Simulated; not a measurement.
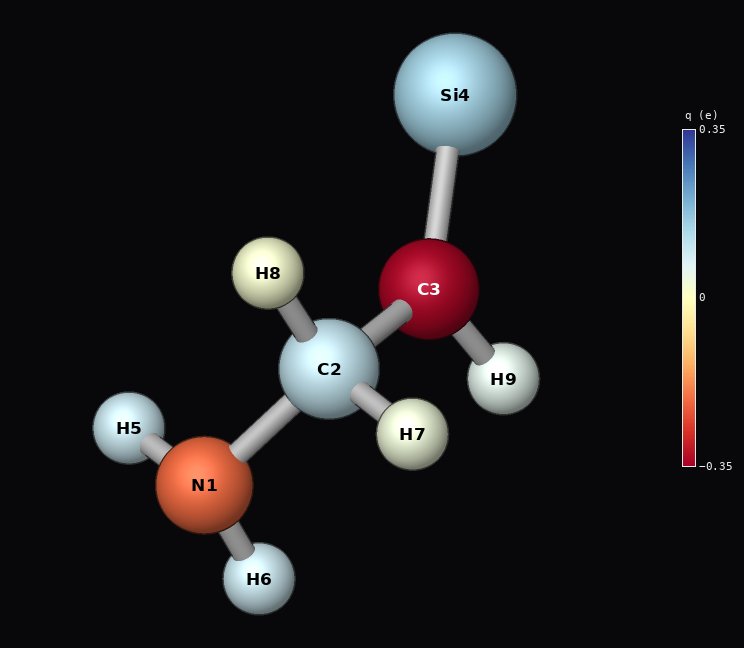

Atoms are coloured by their Mulliken charges. Computed geometry: PBE-D4/def2-SVP optimisation. No frequency run is at hand to confirm it as a minimum. Properties computed with RKS PBE-D4/def2-SVP.

### Which atom carries the highest charge (most positive or least negative)?

Si4 (0.14 e).

### And the lowest?

C3 (−0.34 e).

List the Mulliken charges.

| atom | value (e) |
| --- | --- |
| N1 | −0.21 |
| C2 | 0.10 |
| C3 | −0.34 |
| Si4 | 0.14 |
| H5 | 0.09 |
| H6 | 0.09 |
| H7 | 0.04 |
| H8 | 0.02 |
| H9 | 0.06 |

Mulliken values depend strongly on the basis set and can even reverse the polarity of a bond.

Cost: the run behind this (9 atoms in its input) took 19 s on 2 threads of Arm Neoverse V1. The host was shared with other jobs. The program was a development build.
